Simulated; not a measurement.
C$_{2}$H$_{6}$AlN: several calculations on one system

Part 1: Relaxation

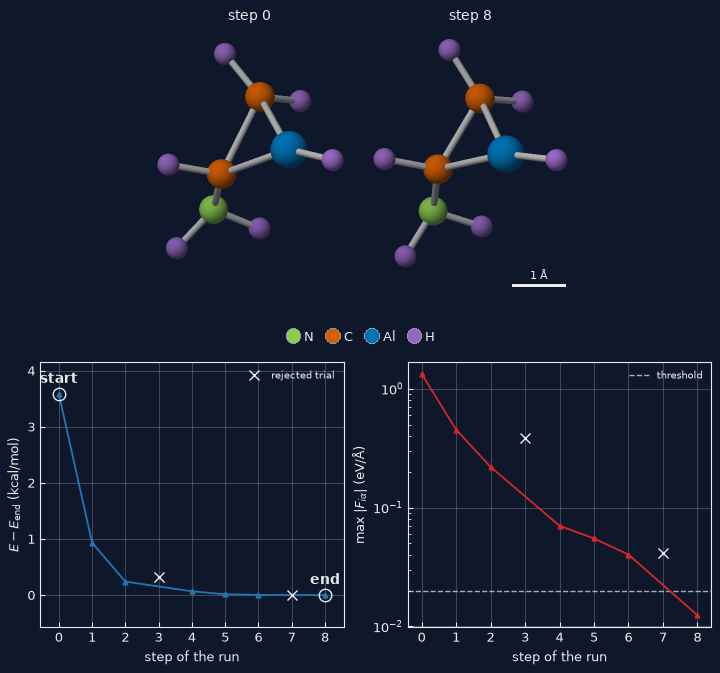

First and last geometry of a relaxation of C2H6AlN, with the history of the run. A ball-and-stick model, seen from a free direction.

The run was meant to prepare an end point of a later path (hydrogen shift) calculation, from a guessed geometry; whether the relaxed structure still is that end point isn't judged here.

The calculation used UKS B3LYP-D4/def2-SVP.

Input file:
```yaml
crystal:
  periodic: [false, false, false]
  atoms:
    - { symbol: "N", position_ang: [-1.45041, 0.70079, -0.13359] }
    - { symbol: C, position_ang: [-0.2783, -0.0626, -0.45486] }
    - { symbol: C, position_ang: [0.44225, -0.71272, 0.87122] }
    - { symbol: Al, position_ang: [1.70134, -0.05134, -0.46931] }
    - { symbol: H, position_ang: [-2.06482, 0.84375, -0.92368] }
    - { symbol: H, position_ang: [-1.2356, 1.58634, 0.30648] }
    - { symbol: H, position_ang: [-0.60582, -0.89967, -1.09024] }
    - { symbol: H, position_ang: [0.35425, 0.00886, 1.69235] }
    - { symbol: H, position_ang: [-0.00157, -1.64511, 1.22524] }
    - { symbol: H, position_ang: [3.13869, 0.23168, -1.02362] }
magnetization:
  spin_polarized: true
basis:
  gaussian: { orbitals: def2-SVP }
hamiltonian:
  xc: b3lyp
  dispersion: d4
relax:
  f_tol: 0.02
  max_steps: 50
```

Command:
```bash
dft run input.yaml --threads 2 --pin off --max-ram 3072MiB --backend cpu --events-out ev --progress --plain --runs-dir out
```

What do the curves and the structures tell?

Answer. It converged. Over 6 accepted moves (8 points after the start) the energy falls by 3.58 kcal/mol. Largest force component: 1.3 eV/Å at the start, 0.012 eV/Å at the end. The line search rejected the trial steps at points 3, 7 of the run, counted from 0. The atom that moves furthest after the best rigid fit is H5 (0.25 Å). Largest moves by element: H 0.25 Å, C 0.15 Å, Al 0.12 Å, N 0.04 Å. Among the contacts that change: C2–C3 1.643 → 1.563 Å, C3–Al4 1.954 → 1.933 Å, Al4–H10 1.566 → 1.585 Å, C3–H8 1.097 → 1.107 Å. Bond angles that change, for instance: C2–Al4–H10 157.1° → 167.0°, C3–Al4–H10 153.5° → 145.6°, N1–C2–Al4 144.6° → 137.8°.

Part 2: Relaxation

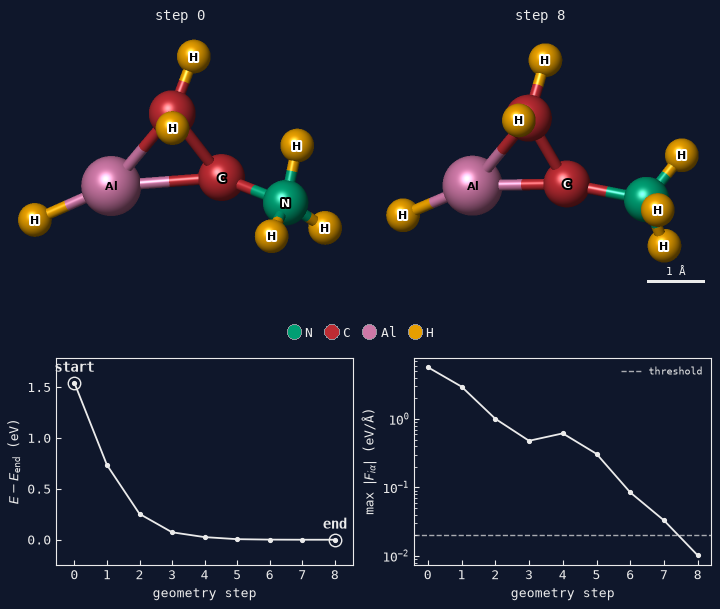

First and last geometry of a relaxation of C$_{2}$H$_{6}$AlN, with the history of the run. The picture is a ball-and-stick view, seen at a tilt.

The run was meant to prepare an end point of a later path (hydrogen shift) calculation, from a guessed geometry; whether the relaxed structure still is that end point isn't judged here.

All numbers below come from UKS B3LYP-D4/def2-SVP. Set-up: collinear spin; force threshold 0.02 eV/Å; at most 50 steps.

### Did the run converge, and what did it change?

It converged. The atom that moves furthest after the best rigid fit is an H atom (0.67 Å). By element the largest moves are H 0.67 Å, C 0.46 Å, N 0.14 Å, Al 0.05 Å. Near-neighbour distances that change, for instance: Al–C 1.980 → 1.782 Å, C–C 1.643 → 1.516 Å, Al–C 1.954 → 2.011 Å, C–N 1.435 → 1.471 Å. Bond angles that change, for instance: C–N–H 80.5° → 113.3°, H–N–H 130.8° → 104.9°, N–C–Al 144.6° → 165.3°. After 8 geometry steps the energy has fallen by 1.543 eV. Largest force component: 5.7 eV/Å at the start, 0.01 eV/Å at the end.

Part 3: Path

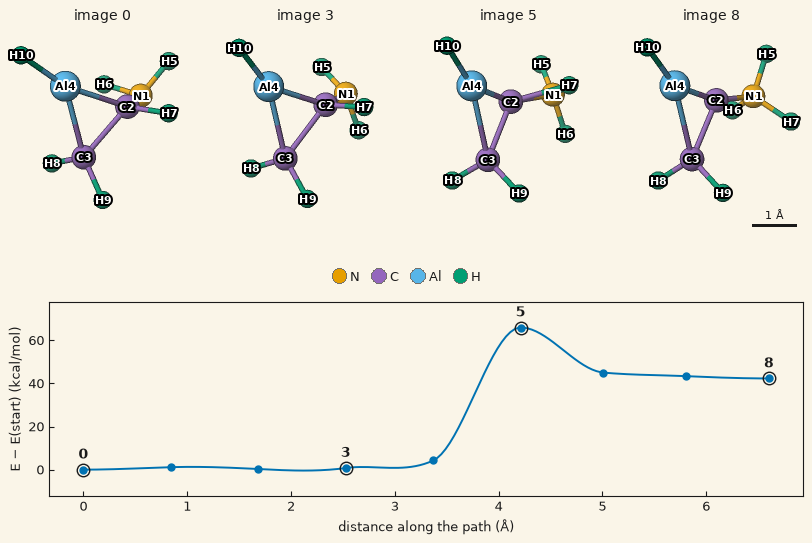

A search for the minimum-energy path of C₂H₆AlN by the nudged elastic band. Images are numbered from 0 (start) to 8 (end). The picture is a ball-and-stick view, seen from a free direction.

All numbers below come from an electronic-structure code, UKS B3LYP-D4/def2-SVP. Set-up: 7 movable images; climbing image; force threshold 0.05 eV/Å; iteration limit 60; starting path through a guess of the saddle point.

### What happens along the path, and what is the barrier?

The path has more than one stage, and so few images may leave a stage unresolved. Breaking: C2–H7 (1.10 → 1.39 at the top → 2.11 Å). Forming: N1–H7 (2.08 → 1.17 at the top → 1.04 Å). The highest point, image 5, lies 65.9 kcal/mol above the start and 23.6 kcal/mol above the end; the end is at +42.3 kcal/mol relative to the start. The band converged in 20 iterations. The largest component of the band force went from 4.5 to 0.012 eV/Å. The climbing image converged on the top of the path. Its vibrational analysis gives one imaginary mode (1513i cm⁻¹), as a transition state must have.

Wall times: B3LYP-D4/def2-SVP relaxation (2 runs, 10 atoms), 16 s each; B3LYP-D4/def2-SVP vibrational analysis, 67 s; B3LYP-D4/def2-SVP path search (10 atoms), 3.9 min. They ran on 2 threads of Intel Xeon 6975P-C (Granite Rapids). This isn't a like-for-like benchmark. The hosts were shared with other jobs. The program was a development build.
